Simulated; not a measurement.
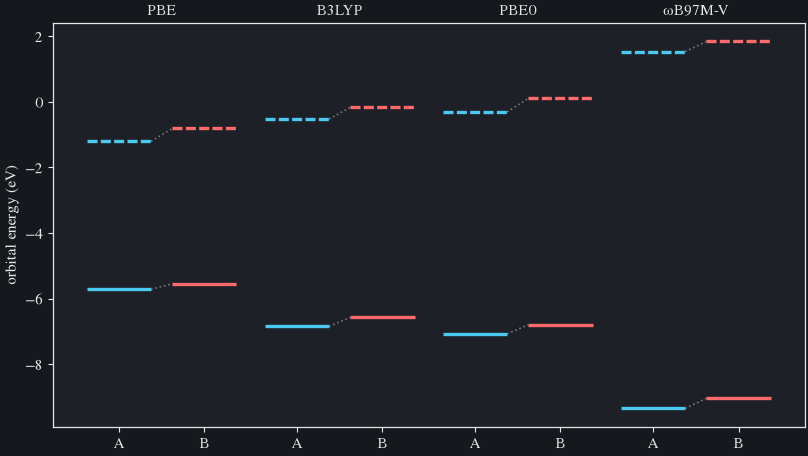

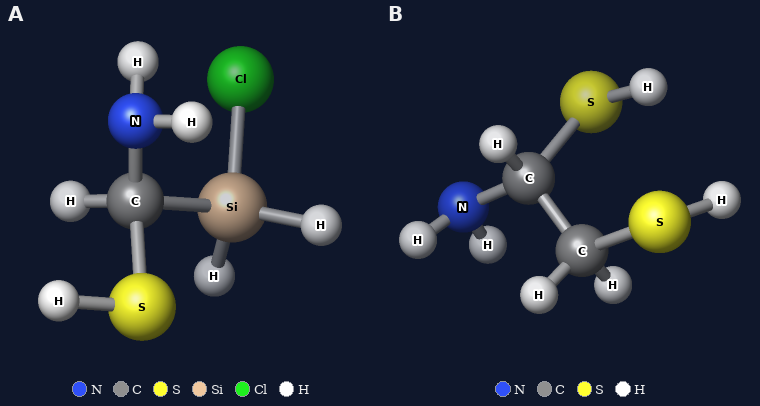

One change: A, CH₆ClNSSi (SMILES N[C@H](S)[SiH2]Cl), becomes B, C₂H₇NS₂ (SMILES N[C@H](S)CS). SiH₂Cl (bound through Si) on C is replaced by CH₃S (bound through C). HOMO (solid) and LUMO (dashed) computed in def2-TZVPP at PBE0-D4/def2-TZVP geometries, both minima by their frequencies, gas phase. Empty levels above zero depend strongly on the basis.

Question: What does the change do to HOMO and LUMO?

Answer: PBE: the HOMO rises by 0.17 eV, the LUMO rises by 0.39 eV, and the separation goes from 4.51 to 4.74 eV. B3LYP: the HOMO rises by 0.27 eV, the LUMO rises by 0.36 eV, and the separation goes from 6.32 to 6.41 eV. PBE0: the HOMO rises by 0.27 eV, the LUMO rises by 0.42 eV, and the separation goes from 6.77 to 6.91 eV. ωB97M-V: the HOMO rises by 0.31 eV, the LUMO rises by 0.31 eV, and the separation goes from 10.88 to 10.89 eV.

Question: Do the functionals agree on the effect?

Answer: They agree on the direction for both levels; the HOMO shift lies between 0.17 and 0.31 eV and the LUMO shift between 0.31 and 0.42 eV, while the separations themselves differ by up to 6.4 eV between functionals.

Known limits of this run: one conformer of each flexible molecule.
